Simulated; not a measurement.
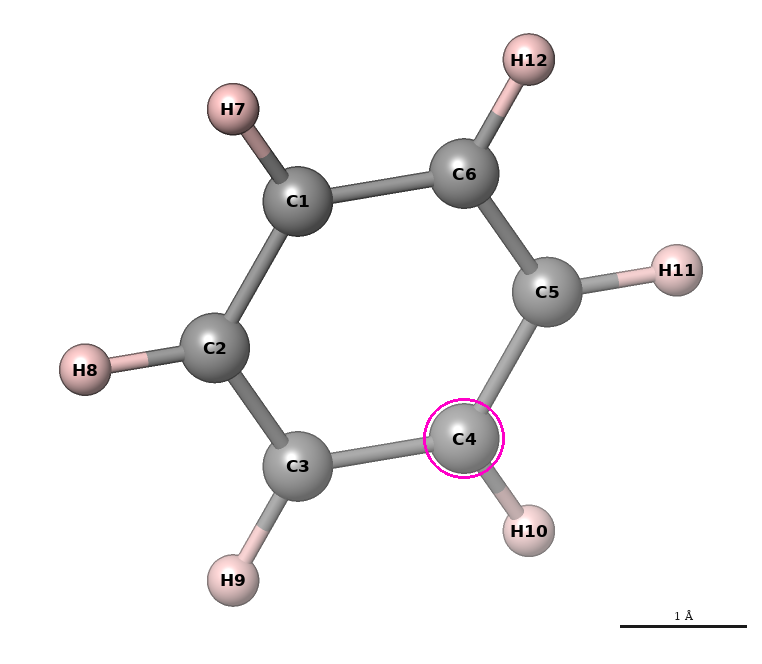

Source: calculation with the program.

Orthographic view. Depth is shown by fading: the farther an atom, the more it takes the colour of the background. The species has charge +1 and is a spin doublet. Geometry: a fixed input geometry, not necessarily a minimum.

Which atoms are bonded to the circled atom?

The circled atom is C4; it is bonded to C3, C5, H10.

Which atom is nearest the viewer?

H7, 1.4 Å in front of the mean position.

What is the shortest path along bonds from the circled atom to H8?

C4–C3–C2–H8, 3 bonds; through space the two are 3.41 Å apart.

Which atom is farthest from the viewer?

H10, 1.4 Å behind the mean position.
